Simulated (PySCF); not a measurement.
**C$_{2}$H$_{8}$N$_{2}$OSi (SMILES CC(=O)N[SiH2]N): density, localisation and related maps**

```xyz
14

C    -2.3739    0.2265    0.2787
C    -0.9038    0.2021    0.6330
O    -0.4211    0.9307    1.4799
N    -0.1213   -0.6719   -0.0253
Si    1.5875   -0.7174    0.3916
N     2.2252    0.8202   -0.0298
H    -2.6046   -0.4281   -0.5571
H    -2.6643    1.2465    0.0366
H    -2.9491   -0.0813    1.1501
H    -0.5362   -1.2617   -0.7258
H     1.6683   -1.1654    1.7818
H     2.1478   -1.6895   -0.5455
H     1.7268    1.6174    0.3393
H     3.2179    0.9713    0.0505
```

Geometry: GFN2-xTB.

These are results of PBE0/pcSseg-1, SCF density, gas phase, non-relativistic (PySCF), not measurements.

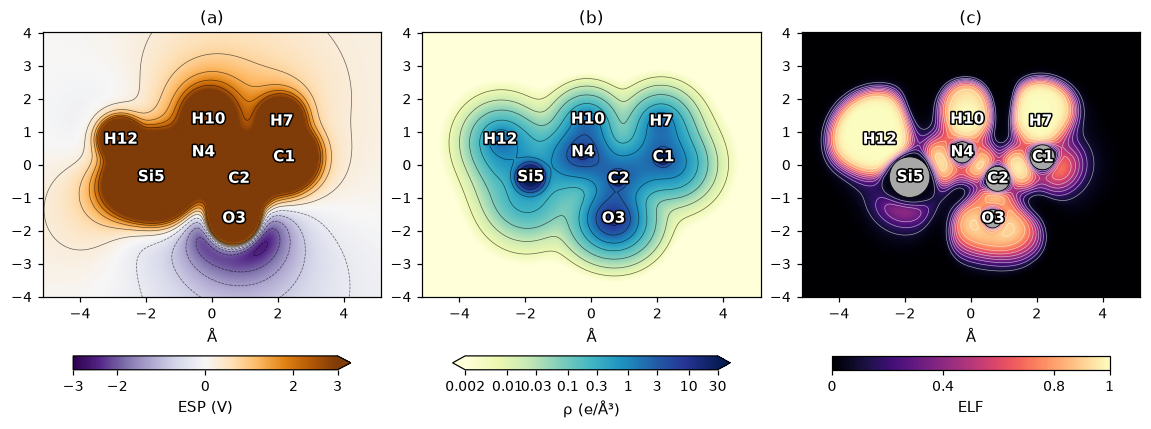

Figure 1. (a) electrostatic potential; (b) total electron density; (c) ELF on the plane of atoms N4, Si5 and H12. Grey discs cover the atomic cores in the ELF map.

What does the map show?

Answer.
- The section cuts through C, O, N, Si and H sites.
- C–O (1.22 Å): ρ at the midpoint is about 3.2 e/Å³; the ELF peaks at about 0.85 between the atoms; a short, multiple covalent bond.
- C–N (1.35 Å): ρ at the midpoint is about 2.4 e/Å³; the ELF peaks at about 0.90 between the atoms (localised, covalent bonding).
- C–C (1.51 Å): the density is about 1.7 e/Å³ at the midpoint; the ELF peaks at about 0.95 between the atoms: localised, covalent bonding.
- N–H (1.01 Å): ρ is about 2.9 e/Å³ halfway; the ELF climbs to about 1 towards the hydrogen, as it does in any bond to H (an ordinary covalent bond to hydrogen).
- Si–N (1.76 Å): the density is about 1 e/Å³ at the midpoint; the ELF peaks at about 0.95 between the atoms; a polar covalent bond.
- The ELF also peaks beside O3, away from the bonds: lone-pair regions.
- In this plane, outside the dense part of the molecule, the potential is most negative (−2.5 V) near O3.

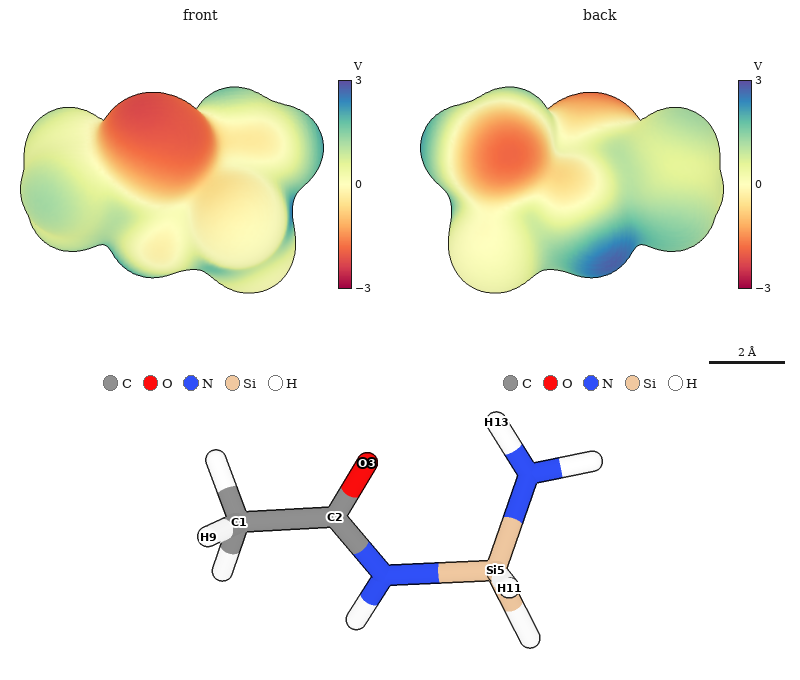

Figure 2. The electrostatic potential painted on the density surface at 0.004 e/bohr³, seen from the front and from behind; red is negative and blue positive. The bare structure is drawn below in the same view.

Where is the surface potential most negative and most positive?

Answer. The most negative region (about −2.2 V) lies over O3, the most positive (about +2.7 V) over H10. O3 is a likely acceptor of a hydrogen bond.

What dipole moment does the calculation give?

Answer. Its dipole moment is 2.23 D.

Cost: the PBE0/pcSseg-1 NMR shielding run behind this (14 atoms in its input) took 19 s on one thread of Arm Neoverse V1, with a peak memory of 0.7 GiB. The host was shared with other jobs, which can slow a run.
